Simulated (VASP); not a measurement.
Run report: Si, potential calculation

- system: Si (Imma, 4 atoms in the cell)
- method: Kohn-Sham DFT of a periodic cell, LDA, VASP PAW LDA potentials, recommended, no spin polarisation (VASP 6.6.1)

The structure was built on a prototype by a generator; it need not be a known phase.

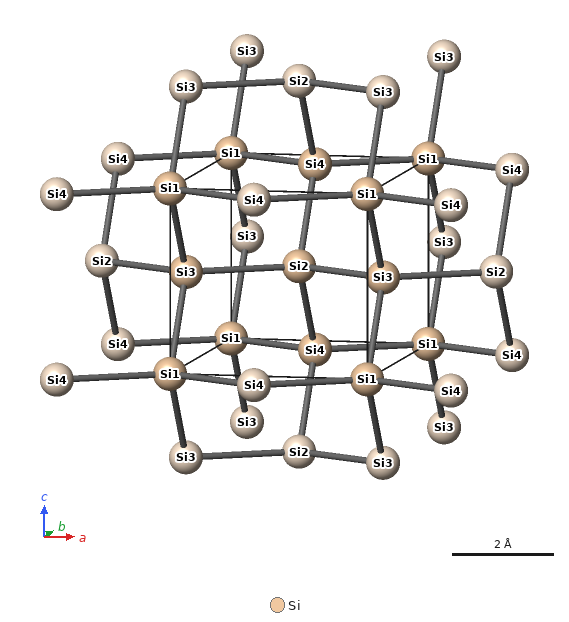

The structure (ball-and-stick view of the cell of the calculation, seen slightly off an axis; neighbours outside the cell are drawn fainter; atoms are numbered from 1 in the order of the input).

## Summary

- outcome: converged
- space group (tolerance 0.01 Å): Imma (74)
- electrons treated: 16
- free energy: −23.2518 eV
- Fermi energy of the self-consistent step: 5.686 eV
- gap on the k-point mesh: 0.18 eV
- pressure: −6.02 GPa
- largest force (length of the vector): 0.002 eV/Å
- hardware: 1 thread of Intel Xeon (Granite Rapids), 64 GiB of memory available, shared host
- wall time: 4.2 s
- peak memory: 0.11 GiB

The k-point mesh is coarse for a cell of this size, so the results may not be converged.

## INCAR
```
SYSTEM = Si
PREC = Accurate ; ENCUT = 220
EDIFF = 1E-7 ; ISMEAR = 0
SIGMA = 0.02 ; LREAL = .False.
LASPH = .True. ; NELM = 100
ALGO = Fast ; ISIF = 2
LWAVE = .False. ; LCHARG = .True.
GGA = CA ; LVHAR = .True.
```

## KPOINTS
```
Automatic mesh
0
Gamma
  3 3 4
  0 0 0
```

## POSCAR
```
Si                                      
1.0
    4.0120019571      0.0000000000      0.0000000000
    0.0000000000      5.6738275800      0.0000000000
    0.0000000000      0.0000000000      3.7156048795
  Si            
     4
Direct
     0.0000000000000000    0.9944495177429357    0.0000000000000000
     0.5000000000000000    0.4944495177429356    0.5000000000000000
     0.0000000000000000    0.2555504822570644    0.5000000000000000
     0.5000000000000000    0.7555504822570643    0.0000000000000000
```

Run as:
```bash
cat potpaw_LDA.64/Si/POTCAR > POTCAR
mpirun -np 1 vasp_std > vasp.out
```

## OSZICAR
```
N       E                     dE             d eps       ncg     rms          rms(c)
DAV:   1     0.997312848761E+01    0.99731E+01   -0.37110E+03   288   0.544E+02
DAV:   2    -0.223894967984E+02   -0.32363E+02   -0.29382E+02   384   0.996E+01
DAV:   3    -0.237287288949E+02   -0.13392E+01   -0.13256E+01   376   0.208E+01
DAV:   4    -0.237454119778E+02   -0.16683E-01   -0.16678E-01   316   0.293E+00
DAV:   5    -0.237458379529E+02   -0.42598E-03   -0.42528E-03   376   0.371E-01    0.787E+00
RMM:   6    -0.233980208609E+02    0.34782E+00   -0.17238E-01   288   0.214E+00    0.472E+00
RMM:   7    -0.232568403918E+02    0.14118E+00   -0.43816E-01   321   0.339E+00    0.375E-01
RMM:   8    -0.232570430164E+02   -0.20262E-03   -0.29836E-02   317   0.122E+00    0.352E-01
RMM:   9    -0.232554610871E+02    0.15819E-02   -0.52354E-03   322   0.485E-01    0.256E-01
RMM:  10    -0.232524172060E+02    0.30439E-02   -0.21683E-02   403   0.693E-01    0.248E-01
RMM:  11    -0.232518755984E+02    0.54161E-03   -0.85663E-04   300   0.192E-01    0.109E-01
RMM:  12    -0.232518191452E+02    0.56453E-04   -0.11562E-04   323   0.676E-02    0.681E-02
RMM:  13    -0.232519625741E+02   -0.14343E-03   -0.14082E-04   314   0.603E-02    0.160E-01
RMM:  14    -0.232517899774E+02    0.17260E-03   -0.19049E-04   315   0.680E-02    0.674E-02
RMM:  15    -0.232517741851E+02    0.15792E-04   -0.13897E-04   315   0.585E-02    0.124E-02
RMM:  16    -0.232517753598E+02   -0.11746E-05   -0.11696E-05   326   0.289E-02    0.137E-02
RMM:  17    -0.232517756652E+02   -0.30547E-06   -0.15266E-06   337   0.963E-03    0.138E-02
RMM:  18    -0.232517757684E+02   -0.10317E-06   -0.20882E-06   323   0.708E-03    0.549E-03
RMM:  19    -0.232517757400E+02    0.28386E-07   -0.40993E-07   287   0.422E-03
   1 F= -.23251776E+02 E0= -.23251776E+02  d E =-.256792E-11
```

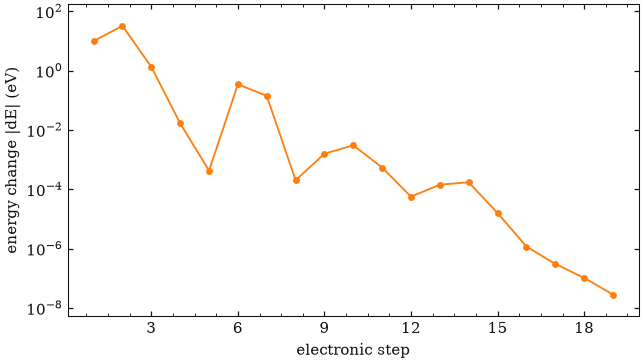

Convergence of the self-consistent field: energy change |dE| against the electronic step. It takes 19 electronic steps. The density is held fixed in the first few steps, and dE rises again when its update begins.

## Parts of OUTCAR
```
SYSTEM = Si
   PREC = Accurate
   ENCUT = 220
   EDIFF = 1E-7
   ISMEAR = 0
   LREAL = .False.
   LASPH = .True.
   NELM = 100
   ISIF = 2
   GGA = CA

 ion  position               nearest neighbor table
   1  0.000  0.994  0.000-   3 2.38   3 2.38   4 2.42   4 2.42
   2  0.500  0.494  0.500-   4 2.38   4 2.38   3 2.42   3 2.42
   3  0.000  0.256  0.500-   1 2.38   1 2.38   2 2.42   2 2.42
   4  0.500  0.756  0.000-   2 2.38   2 2.38   1 2.42   1 2.42

  LATTYP: Found a simple orthorhombic cell.
 ALAT       =     3.7156048795
 B/A-ratio  =     1.0797708818
 C/A-ratio  =     1.5270266253

  Lattice vectors:

 A1 = (   0.0000000000,   0.0000000000,   3.7156048795)
 A2 = (   4.0120019571,   0.0000000000,   0.0000000000)
 A3 = (   0.0000000000,   5.6738275800,   0.0000000000)

Analysis of symmetry for initial positions (statically):
=====================================================================
 Subroutine PRICEL returns following result:

  LATTYP: Found a body centered orthorhombic cell.
 ALAT       =     3.7156048795
 B/A-ratio  =     1.0797708818
 C/A-ratio  =     1.5270266253

  Lattice vectors:

 A1 = (  -2.0060009785,  -2.8369137900,  -1.8578024398)
 A2 = (   2.0060009785,  -2.8369137900,   1.8578024398)
 A3 = (  -2.0060009785,   2.8369137900,   1.8578024397)

   2 primitive cells build up your supercell.

 Routine SETGRP: Setting up the symmetry group for a
 simple orthorhombic supercell.

 Subroutine GETGRP returns: Found  8 space group operations
 (whereof  4 operations were pure point group operations)
 out of a pool of  8 trial point group operations.

The static configuration has the point symmetry C_2v.
 The point group associated with its full space group is D_2h.

Analysis of symmetry for dynamics (positions and initial velocities):
=====================================================================
 Subroutine PRICEL returns following result:

  LATTYP: Found a body centered orthorhombic cell.
 ALAT       =     3.7156048795
 B/A-ratio  =     1.0797708818
 C/A-ratio  =     1.5270266253

  Lattice vectors:

 A1 = (  -2.0060009785,  -2.8369137900,  -1.8578024398)
 A2 = (   2.0060009785,  -2.8369137900,   1.8578024398)
 A3 = (  -2.0060009785,   2.8369137900,   1.8578024397)

   2 primitive cells build up your supercell.

 Routine SETGRP: Setting up the symmetry group for a
 simple orthorhombic supercell.

 Subroutine GETGRP returns: Found  8 space group operations
 (whereof  4 operations were pure point group operations)
 out of a pool of  8 trial point group operations.

The dynamic configuration has the point symmetry C_2v.
 The point group associated with its full space group is D_2h.

 Subroutine INISYM returns: Found  8 space group operations
 (whereof  4 operations are pure point group operations),
 and found     2 'primitive' translations

----------------------------------------------------------------------------------------

                                     Primitive cell

  volume of cell :      42.2899

  direct lattice vectors                    reciprocal lattice vectors
    -2.006000979 -2.836913790 -1.857802440    -0.249252122 -0.176247865  0.000000000
     2.006000979 -2.836913790  1.857802440    -0.000000000 -0.176247865  0.269135183
    -2.006000979  2.836913790  1.857802440    -0.249252122  0.000000000  0.269135183

  length of vectors
     3.939993615  3.939993615  3.939993615     0.305270258  0.321709585  0.366824709

  position of ions in fractional coordinates (direct lattice)
     0.005550482  0.005550482  0.000000000
     0.744449518  0.244449518  0.500000000

  ion indices of the primitive-cell ions
   primitive index   ion index
                 1           1
                 2           4

----------------------------------------------------------------------------------------

 KPOINTS: Automatic mesh

Automatic generation of k-mesh.
 Grid dimensions read from file:
 generate k-points for:    3    3    4

 Generating k-lattice:

  Cartesian coordinates                     Fractional coordinates (reciprocal lattice)
     0.083084041  0.000000000  0.000000000     0.333333333  0.000000000  0.000000000
     0.000000000  0.058749288  0.000000000     0.000000000  0.333333333  0.000000000
     0.000000000  0.000000000  0.067283796     0.000000000  0.000000000  0.250000000

  Length of vectors
     0.083084041  0.058749288  0.067283796

  Shift w.r.t. Gamma in fractional coordinates (k-lattice)
     0.000000000  0.000000000  0.000000000

 Subroutine IBZKPT returns following result:
 ===========================================

 Found     12 irreducible k-points:

 Following reciprocal coordinates:
            Coordinates               Weight
  0.000000  0.000000  0.000000      1.000000
  0.333333  0.000000  0.000000      2.000000
  0.000000  0.333333  0.000000      2.000000
  0.333333  0.333333  0.000000      4.000000
  0.000000  0.000000  0.250000      2.000000
  0.333333  0.000000  0.250000      4.000000
  0.000000  0.333333  0.250000      4.000000
  0.333333  0.333333  0.250000      8.000000
  0.000000  0.000000  0.500000      1.000000
  0.333333  0.000000  0.500000      2.000000
  0.000000  0.333333  0.500000      2.000000
  0.333333  0.333333  0.500000      4.000000
   k-points           NKPTS =     12   k-points in BZ     NKDIM =     12   number of bands    NBANDS=     12
   number of dos      NEDOS =    301   number of ions     NIONS =      4
   total plane-waves  NPLWV =  10080
   dimension x,y,z NGX =    20 NGY =   28 NGZ =   18
   dimension x,y,z NGXF=    40 NGYF=   56 NGZF=   36
   ions per type =               4
   NGX,Y,Z   is equivalent  to a cutoff of   8.29,  8.20,  8.05 a.u.
   NGXF,Y,Z  is equivalent  to a cutoff of  16.57, 16.41, 16.11 a.u.
 SYSTEM =  Si
   PREC   = accura    normal or accurate (medium, high low for compatibility)
   ISTART =      0    job   : 0-new  1-cont  2-samecut
   ICHARG =      2    charge: 1-file 2-atom 10-const
   ISPIN  =      1    spin polarized calculation?
   LNONCOLLINEAR =      F non collinear calculations
   LSORBIT =      F    spin-orbit coupling
   LASPH  =      T    aspherical Exc in radial PAW
   ENCUT  =  220.0 eV  16.17 Ry    4.02 a.u.   4.85  6.86  4.49*2*pi/ulx,y,z
   NELM   =    100;   NELMIN=  2; NELMDL= -5     # of ELM steps
   EDIFF  = 0.1E-06   stopping-criterion for ELM
   LREAL  =      F    real-space projection
   EDIFFG = 0.1E-05   stopping-criterion for IOM
   NSW    =      0    number of steps for IOM
   IBRION =     -1    ionic relax: 0-MD 1-quasi-New 2-CG
   NFREE  =      0    steps in history (QN), initial steepest desc. (CG)
   ISIF   =      2    stress and relaxation
   ISYM   =      2    0-nonsym 1-usesym 2-fastsym
   POTIM  = 0.5000    time-step for ionic-motion
   TEBEG  =    0.0;   TEEND  =   0.0 temperature during run
   PSTRESS=    0.0 pullay stress
   NELECT =      16.0000    total number of electrons
   NUPDOWN=      -1.0000    fix difference up-down
   EMIN   =  10.00;   EMAX   =-10.00  energy-range for DOS
   EFERMI =   0.00;   METHOD = LEGACY
   ISMEAR =     0;   SIGMA  =   0.02  broadening in eV -4-tet -1-fermi 0-gaus
   EFERMI_NEDOS =   21; number of points for ismear=-14 and -15
   IALGO  =     68    algorithm
   IMIX   =      4    mixing-type and parameters
     AMIX     =   0.40;   BMIX     =  1.00
     AMIX_MAG =   1.60;   BMIX_MAG =  1.00
  volume/ion in A,a.u.               =      21.14       142.69
  Fermi-wavevector in a.u.,A,eV,Ry     =   0.939779  1.775925 12.016464  0.883185
  Thomas-Fermi vector in A             =   2.067125
   LORBIT       =      0    0 simple, 1 ext, 2 COOP (PROOUT), +10 PAW based schemes
   GGA     = CA    functional components
   LHFCALC =     F    Hartree Fock is set to
   AEXX    =    0.0000 exact exchange contribution
   IVDW    =     0    specifies the selected vdW correction
   LEPSILON=     F    determine dielectric tensor
   LRPA    =     F    only Hartree local field effects (RPA)
 non-spin polarized calculation
 RMM-DIIS sequential band-by-band and
 Gauss-broadening in eV      SIGMA  =   0.02
  energy-cutoff  :      220.00
  volume of cell :       84.58
 maximum number of plane-waves:       633
 NGX is ok and might be reduce to    20
   NGX =  9   NGY = 13   NGZ =  9

 number of electron      16.0000008 magnetization

 Free energy of the ion-electron system (eV)
  ---------------------------------------------------
  ext. energy  EPLUGINS =         0.00000000
  ---------------------------------------------------
  free energy    TOTEN  =       -23.25177574 eV

  energy without entropy =      -23.25177574  energy(sigma->0) =      -23.25177574

 E-fermi :   5.6858     XC(G=0):  -9.4042     alpha+bet :-11.4451

 val. band max:        5.5937557714   @ k =   0.0000   0.0000   0.0000
 cond. band min:       5.7722709991   @ k =   0.0000   0.0000   0.0000
 fundamental gap:      0.1785152277
 Fermi energy:         5.6857812995

 k-point     1 :       0.0000    0.0000    0.0000
  band No.  band energies     occupation
      1      -6.3557      2.00000
      2      -2.6731      2.00000
      3      -2.4331      2.00000
      4       2.2597      2.00000
      5       3.2479      2.00000
      6       4.9990      2.00000
      7       5.0366      2.00000
      8       5.5938      2.00000
      9       5.7723      0.00000
     10       6.7470      0.00000
     11       7.0783      0.00000
     12       7.3470      0.00000

 k-point     2 :       0.3333    0.0000    0.0000
  band No.  band energies     occupation
      1      -5.5124      2.00000
      2      -3.4944      2.00000
      3      -1.4715      2.00000
      4       0.9209      2.00000
      5       1.3499      2.00000
      6       2.6913      2.00000
      7       3.8935      2.00000
      8       5.2397      2.00000
      9       7.5045      0.00000
     10       8.7631      0.00000
     11       8.9542      0.00000
     12       9.0394      0.00000

 k-point     3 :       0.0000    0.3333    0.0000
  band No.  band energies     occupation
      1      -5.9142      2.00000
      2      -4.6165      2.00000
      3       0.0684      2.00000
      4       2.6696      2.00000
      5       2.9176      2.00000
      6       3.6378      2.00000
      7       3.8324      2.00000
      8       4.7265      2.00000
      9       5.9851      0.00000
     10       6.9892      0.00000
     11       7.5175      0.00000
     12       9.1600      0.00000

 k-point     4 :       0.3333    0.3333    0.0000
  band No.  band energies     occupation
      1      -5.1319      2.00000
      2      -4.1546      2.00000
      3      -1.3056      2.00000
      4      -0.1392      2.00000
      5       2.4478      2.00000
      6       4.1474      2.00000
      7       4.1855      2.00000
      8       4.8583      2.00000
      9       6.9239      0.00000
     10       7.8615      0.00000
     11       8.7618      0.00000
     12       8.9941      0.00000

 k-point     5 :       0.0000    0.0000    0.2500
  band No.  band energies     occupation
      1      -5.7781      2.00000
      2      -2.6239      2.00000
      3      -2.0431      2.00000
      4       1.2915      2.00000
      5       2.7211      2.00000
      6       2.8194      2.00000
      7       3.7295      2.00000
      8       4.8224      2.00000
      9       6.1255      0.00000
     10       7.4668      0.00000
     11       7.9467      0.00000
     12       8.1218      0.00000

 [... the levels of 6 k-points are left out ...]

 k-point    12 :       0.3333    0.3333    0.5000
  band No.  band energies     occupation
      1      -3.1668      2.00000
      2      -3.1668      2.00000
      3      -1.3490      2.00000
      4      -1.3490      2.00000
      5       1.5227      2.00000
      6       1.5227      2.00000
      7       2.6540      2.00000
      8       2.6540      2.00000
      9       6.9119      0.00000
     10       6.9119      0.00000
     11       9.1223      0.00000
     12       9.1223      0.00000

------------------------ aborting loop because EDIFF is reached ----------------------------------------

  FORCE on cell =-STRESS in cart. coord.  units (eV):
  Direction    XX          YY          ZZ          XY          YZ          ZX
  --------------------------------------------------------------------------------------
  -------------------------------------------------------------------------------------
  Total       -3.9542622     -5.5993385      0.0162894      0.0000000      0.0000000      0.0000000
  in kB      -74.9047319   -106.0670554      0.3085672      0.0000000      0.0000000      0.0000000
  external PRESSURE =     -60.2210734 kB  Pullay stress =       0.0000000 kB

 VOLUME and BASIS-vectors are now :
 -----------------------------------------------------------------------------
  energy-cutoff  :      220.00
  volume of cell :       84.58
      direct lattice vectors                 reciprocal lattice vectors
     4.012001957  0.000000000  0.000000000     0.249252122  0.000000000  0.000000000
     0.000000000  5.673827580  0.000000000     0.000000000  0.176247865  0.000000000
     0.000000000  0.000000000  3.715604879     0.000000000  0.000000000  0.269135183

 POSITION                                       TOTAL-FORCE (eV/Angst)
 -----------------------------------------------------------------------------------
      0.00000      5.64234      0.00000         0.000000      0.001707     -0.000000
      2.00600      2.80542      1.85780         0.000000      0.001707     -0.000000
      0.00000      1.44995      1.85780         0.000000     -0.001707      0.000000
      2.00600      4.28686      0.00000         0.000000     -0.001707      0.000000
 -----------------------------------------------------------------------------------
    total drift:                               -0.000000     -0.000000     -0.000000

  FREE ENERGIE OF THE ION-ELECTRON SYSTEM (eV)
  ---------------------------------------------------
  free  energy   TOTEN  =       -23.2517757400 eV

  energy  without entropy=      -23.2517757400  energy(sigma->0) =      -23.25177574
```

## CONTCAR
```
Si
   1.00000000000000
     4.0120019570999998    0.0000000000000000    0.0000000000000000
     0.0000000000000000    5.6738275800000002    0.0000000000000000
     0.0000000000000000    0.0000000000000000    3.7156048794999998
  Si
     4
Direct
     0.0000000000000000    0.9944495177429360    0.0000000000000000
     0.5000000000000000    0.4944495177429360    0.5000000000000000
     0.0000000000000000    0.2555504822570640    0.5000000000000000
     0.5000000000000000    0.7555504822570640    0.0000000000000000

  0.00000000E+00  0.00000000E+00  0.00000000E+00
  0.00000000E+00  0.00000000E+00  0.00000000E+00
  0.00000000E+00  0.00000000E+00  0.00000000E+00
  0.00000000E+00  0.00000000E+00  0.00000000E+00
```
